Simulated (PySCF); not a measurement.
# C₄H₉NO₂: runs on many settings, part 2 of 2

PySCF 2.14.0. Atoms count from 0. The steps go on from the part before.

**5. Nuclear shieldings: HSE06/3-21G**

Job settings and geometry (Å):

```
{"job": {"kind": "nmr", "xc": "HSE06", "basis": "3-21G", "pop": true, "scf": {"guess": "huckel"}}, "charge": 0, "multiplicity": 1}
C      2.446296     0.237403    -0.197777
N      1.055013    -0.093429    -0.367636
C      0.364124    -0.860249     0.494970
O      0.823345    -1.344600     1.507182
C     -1.086668    -1.091363     0.052425
O     -1.603292    -0.054741    -0.751118
C     -1.964214     1.090885    -0.013801
H      2.783504    -0.233485     0.724715
H      2.581930     1.318558    -0.123939
H      3.037181    -0.140819    -1.034369
H      0.567431     0.250085    -1.182572
H     -1.704979    -1.259127     0.943049
H     -1.110583    -1.997041    -0.561612
H     -1.110468     1.504781     0.534001
H     -2.762399     0.860467     0.700656
H     -2.323822     1.821620    -0.735585
```

With the program's defaults for keys left out, this is: GIAO HSE06/3-21G NMR shielding, non-relativistic, gas phase.

What it wrote:

```text
final grid: 126592 points
cycle   1  E = -350.2012576631  dE =  6.414e+00  |g| = 6.283e+00  |ddm| = 1.291e+01
cycle   2  E = -335.7476133283  dE =  1.445e+01  |g| = 8.527e+00  |ddm| = 2.885e+01
cycle   3  E = -353.4612467084  dE = -1.771e+01  |g| = 3.351e+00  |ddm| = 2.776e+01
cycle   4  E = -338.7710015225  dE =  1.469e+01  |g| = 5.915e+00  |ddm| = 2.009e+01
cycle   5  E = -360.1065006108  dE = -2.134e+01  |g| = 1.519e+00  |ddm| = 1.746e+01
cycle   6  E = -360.3942400994  dE = -2.877e-01  |g| = 1.152e+00  |ddm| = 2.832e+00
cycle   7  E = -360.6532121855  dE = -2.590e-01  |g| = 1.817e-01  |ddm| = 1.350e+00
cycle   8  E = -360.6592039553  dE = -5.992e-03  |g| = 1.082e-01  |ddm| = 2.388e-01
cycle   9  E = -360.6616424631  dE = -2.439e-03  |g| = 4.706e-02  |ddm| = 1.091e-01
cycle  10  E = -360.6622617282  dE = -6.193e-04  |g| = 1.843e-02  |ddm| = 6.631e-02
cycle  11  E = -360.6623242202  dE = -6.249e-05  |g| = 1.029e-02  |ddm| = 2.890e-02
cycle  12  E = -360.6623499255  dE = -2.571e-05  |g| = 8.185e-04  |ddm| = 1.264e-02
cycle  13  E = -360.6623500676  dE = -1.421e-07  |g| = 3.445e-04  |ddm| = 1.397e-03
cycle  14  E = -360.6623500951  dE = -2.754e-08  |g| = 6.941e-05  |ddm| = 3.310e-04
cycle  15  E = -360.6623500961  dE = -9.492e-10  |g| = 3.055e-05  |ddm| = 9.508e-05
converged SCF energy = -360.6623500961

GIAO shielding tensors (ppm)
atom      isotropic    diamagn.    paramagn.     s11        s22        s33       span
  0 C      184.415     243.122     -58.707    158.402    186.381    208.462     50.060
  1 N      190.261     325.552    -135.291     99.184    223.908    247.692    148.508
  2 C       63.707     240.018    -176.311    -13.415     77.834    126.703    140.117
  3 O      -16.709     399.695    -416.404   -321.277   -121.884    393.035    714.311
  4 C      141.304     243.846    -102.542    116.032    132.663    175.216     59.184
  5 O      333.613     390.801     -57.188    305.653    341.478    353.707     48.055
  6 C      155.063     246.669     -91.605    126.165    135.074    203.951     77.787
  7 H       28.950      29.102      -0.152     23.868     28.787     34.195     10.327
  8 H       30.666      28.507       2.159     24.640     29.338     38.019     13.379
  9 H       30.700      28.722       1.978     24.758     28.899     38.443     13.684
 10 H       28.448      32.585      -4.137     19.779     31.699     33.867     14.089
 11 H       29.752      30.302      -0.550     25.486     29.760     34.009      8.523
 12 H       28.454      29.475      -1.021     24.462     27.407     33.493      9.031
 13 H       29.682      29.061       0.621     24.872     29.651     34.523      9.651
 14 H       29.916      29.709       0.207     26.018     27.716     36.013      9.994
 15 H       29.153      29.648      -0.495     25.102     26.594     35.764     10.662
```

Wall time 16 s (1 thread of Arm Neoverse V1, shared host); peak memory 0.58 GiB.

This run: δ C2 145.3, C4 67.7, C6 53.9, C0 24.6, H10 4.81, H11 4.16 ppm (means over like atoms).

**6. NMR shieldings: mPW1PW91/pcSseg-1**

The job, as its differences from that of step 5:

```diff
@@ -1,2 +1,2 @@
-{"job": {"kind": "nmr", "xc": "HSE06", "basis": "3-21G", "pop": true, "scf": {"guess": "huckel"}}, "charge": 0, "multiplicity": 1}
+{"job": {"kind": "nmr", "xc": "mPW1PW91", "basis": "pcSseg-1", "pop": false, "grid": 3}, "charge": 0, "multiplicity": 1}
 C      2.446296     0.237403    -0.197777
```

With the program's defaults for keys left out, this is: GIAO mPW1PW91/pcSseg-1 NMR shielding, non-relativistic, gas phase.

What it wrote:

```text
coarse grid: 13160 points
cycle   1  E = -362.6820458146  dE =  1.021e+00  |g| = 9.445e-01  |ddm| = 3.389e+00
cycle   2  E = -362.1711849146  dE =  5.109e-01  |g| = 1.871e+00  |ddm| = 2.415e+00
cycle   3  E = -362.8396829444  dE = -6.685e-01  |g| = 2.414e-01  |ddm| = 1.834e+00
cycle   4  E = -362.8495544974  dE = -9.872e-03  |g| = 1.100e-01  |ddm| = 2.597e-01
cycle   5  E = -362.8516471272  dE = -2.093e-03  |g| = 2.203e-02  |ddm| = 8.215e-02
cycle   6  E = -362.8517511561  dE = -1.040e-04  |g| = 5.271e-03  |ddm| = 2.099e-02
cycle   7  E = -362.8517564956  dE = -5.339e-06  |g| = 1.128e-03  |ddm| = 4.570e-03
final grid: 186816 points
cycle   8  E = -362.9151261545  dE = -2.450e-05  |g| = 1.129e-02  |ddm| = 2.395e-02
cycle   9  E = -362.9150746425  dE =  5.151e-05  |g| = 2.012e-02  |ddm| = 2.018e-02
cycle  10  E = -362.9151492097  dE = -7.457e-05  |g| = 2.409e-03  |ddm| = 1.443e-02
cycle  11  E = -362.9151502840  dE = -1.074e-06  |g| = 3.373e-04  |ddm| = 1.719e-03
cycle  12  E = -362.9151503015  dE = -1.743e-08  |g| = 1.390e-04  |ddm| = 3.777e-04
cycle  13  E = -362.9151503055  dE = -3.994e-09  |g| = 2.132e-05  |ddm| = 1.362e-04
cycle  14  E = -362.9151503055  dE = -9.038e-11  |g| = 7.834e-06  |ddm| = 2.426e-05
converged SCF energy = -362.9151503055

GIAO shielding tensors (ppm)
atom      isotropic    diamagn.    paramagn.     s11        s22        s33       span
  0 C      160.282     243.082     -82.800    131.393    163.466    185.986     54.593
  1 N      152.398     330.891    -178.493     44.380    190.186    222.627    178.246
  2 C       16.111     249.909    -233.798    -70.972     25.590     93.714    164.686
  3 O      -60.849     400.990    -461.839   -369.922   -178.672    366.047    735.969
  4 C      109.113     247.379    -138.266     81.571     97.426    148.343     66.772
  5 O      315.208     397.051     -81.843    285.918    319.331    340.375     54.457
  6 C      126.023     246.722    -120.699     92.288    103.383    182.397     90.109
  7 H       27.411      28.784      -1.373     23.106     27.476     31.652      8.547
  8 H       29.241      28.755       0.485     23.624     27.744     36.354     12.730
  9 H       29.284      27.531       1.754     23.717     27.386     36.750     13.033
 10 H       26.046      36.717     -10.670     18.379     28.129     31.630     13.250
 11 H       28.282      30.455      -2.173     24.273     28.285     32.288      8.015
 12 H       27.530      29.147      -1.616     24.158     26.420     32.012      7.854
 13 H       28.514      31.971      -3.457     24.300     28.044     33.198      8.898
 14 H       28.574      29.076      -0.502     24.983     26.087     34.652      9.669
 15 H       28.093      29.381      -1.288     24.392     25.452     34.435     10.043
```

Wall time 21 s (1 thread of Arm Neoverse V1, shared host); peak memory 0.92 GiB.

Key values: δ C2 170.0, C4 76.9, C6 60.0, C0 25.8, H10 5.72, H11 3.86 ppm (means over like atoms).

**7. Comparing the runs: NMR shifts**

Shifts (ppm) of some atoms, chosen among heavy atoms and hydrogens apart, means over like atoms, with basis size and wall time:

```
              run     C2    C4   H10   H13     N1     O3    O5  functions   time
      X3LYP/3-21G  144.2  67.7  4.77  3.68   78.8  348.0   1.2         81  8.1 s
      HSE06/3-21G  145.3  67.7  4.81  3.68   78.5  348.5  -1.8         81   16 s
mPW1PW91/pcSseg-1  170.0  76.9  5.72  3.37  113.9  395.7  19.6        164   21 s
```

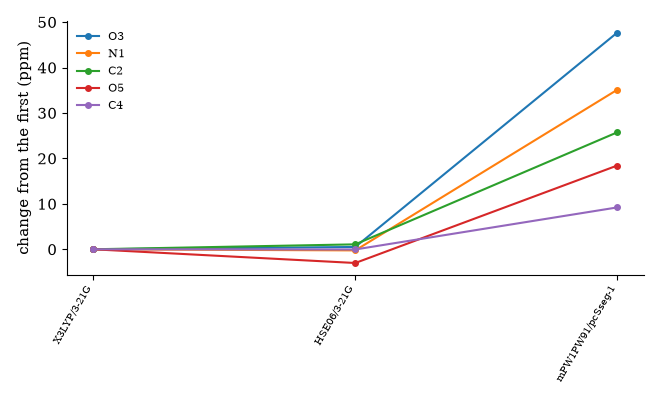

How five of the tabulated atoms move from run to run.

**8. Outcome**

What follows sums up all 2 parts.

| quantity | value |
| --- | --- |
| lowest singlet (HF/IGLO-II) | 6.68 eV (186 nm), f = 0.001 |
| brightest single state of those computed | state 3, 8.63 eV, f = 0.158 |
| lowest triplet | 5.91 eV |
| ¹³C shifts against TMS (X3LYP/3-21G) | 144.2, 67.7, 53.7, 24.3 ppm |
| ¹H shifts against TMS (X3LYP/3-21G, means over atoms taken as alike) | 4.77, 4.12, 3.68, 3.15 ppm |
| ¹⁵N shifts against NH3 (X3LYP/3-21G) | 78.8 ppm |
| ¹⁷O shifts against H2O (X3LYP/3-21G) | 348.0, 1.2 ppm |
| largest coupling of the table (X3LYP/IGLO-II) | ¹J(C,H) C4–H11, 142.0 Hz (mean over like pairs) |
| range of the shift of O3 | 348.0 to 395.7 ppm |

**Reading.** Single values in the summary come from the first sound run of each kind (HF/IGLO-II; X3LYP/3-21G; X3LYP/IGLO-II), which need not be the best level. The lowest singlet, at 6.68 eV, is HOMO−1→LUMO+2 0.37, HOMO−1→LUMO+6 0.13 and is weak; of the 3 states computed, the strongest absorption comes from state 3 at 8.63 eV (the last computed, so partners may be missing). The lowest triplet lies 0.77 eV below the lowest singlet (triplets in Tamm-Dancoff, singlets in full TDDFT). The basis of HF/IGLO-II has no diffuse functions, so Rydberg states are missing and the high states are unreliable. At X3LYP/3-21G: The largest span, 713 ppm, is at O3, where the paramagnetic term is -420 ppm. Of the pairs tabulated at X3LYP/IGLO-II, C4–H11 (mean over like pairs) couples most strongly (142.0 Hz; Fermi contact 141.1 Hz). Couplings across rotatable bonds belong to this one conformer; where others are populated, the observed values are averages. Across the 3 runs the shift of O3 moves most, between 348.0 (X3LYP/3-21G) and 395.7 ppm (mPW1PW91/pcSseg-1).
